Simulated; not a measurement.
**Redistribution: CHCl2F + C2H3F2I → CHCl2I + C2H3F3**

Species: CHCl2F `FC(Cl)Cl`, singlet; C2H3F2I `FCC(F)I`, singlet; CHCl2I (dichloroiodomethane) `ClC(Cl)I`, singlet; C2H3F3 `FCC(F)F`, singlet. The partners trade F for I; both sit on C, so the bond types are kept.

Shapes, held fixed at every level: PBE0-D4/def2-TZVP. Flexible molecules stand in one conformer, not always the lowest. Programs: an electronic-structure code. The zero-point and thermal change to 298 K, harmonic and unscaled (PBE0-D4/def2-TZVP), is +0.3 kJ/mol.

| level | kind | ΔH(298 K) (kJ/mol) | less CCSD(T)/def2-TZVPP | core time (sum over the molecules) |
| --- | --- | --- | --- | --- |
| HF/def2-TZVPP | Hartree–Fock | -10.8 | -3.6 | – |
| r2SCAN-D4/def2-TZVPP | meta-GGA | +1.4 | +8.6 | 33 s |
| BHLYP-D4/def2-TZVPP | global hybrid | -9.2 | -2.0 | 23 s |
| wB97M-V/def2-TZVPP | range-separated hybrid | -3.9 | +3.3 | 71 s |
| wB97X-V/def2-TZVPP | range-separated hybrid | -4.2 | +3.0 | 51 s |
| CCSD/def2-TZVPP | coupled cluster or CI | -8.3 | -1.1 | – |
| CCSD(T)/def2-TZVPP | coupled cluster or CI | -7.2 | 0.0 | 11 min |

The highest level, CCSD(T)/def2-TZVPP, gives ΔH(298 K) = -7.2 kJ/mol; the levels span -10.8 to +1.4. They disagree on the sign: 1 of 7 are positive. The column of differences is taken from that level and isn't an error. No measured value is set beside it here. For atoms past krypton def2 sets carry core potentials with scalar relativity. Outer-core shells of I are correlated in most correlated rows, in sets that cover them unevenly. Core time is wall time times threads, on shared x86 and Arm servers, and rough.

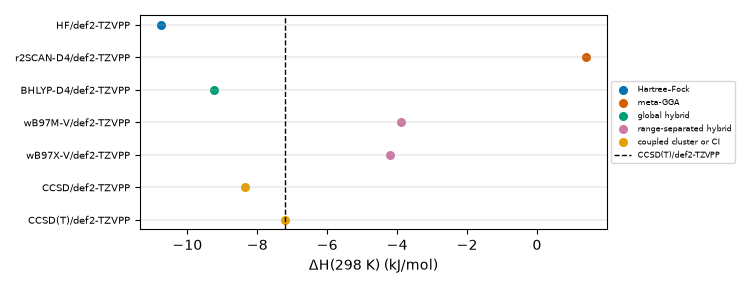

The values of the table, level by level.

Timing: 24 timed runs behind this (inputs of 5 to 8 atoms) needed 1.4 s to 2.1 min of wall time each (median 6 s), on 2 to 4 threads of AMD EPYC 7B13 (where recorded). Of these: BHLYP-D4/def2-TZVPP single point (4 runs), 1.4 to 3 s each; wB97X-V/def2-TZVPP single point (4 runs), 3.8 to 6.5 s each; wB97M-V/def2-TZVPP single point (4 runs), 4.8 to 10 s each; PBE0-D4/def2-TZVP vibrational analysis (4 runs), 36 to 88 s each. Each time covers all that its run computed. Some hosts were shared, and the program was a development build.
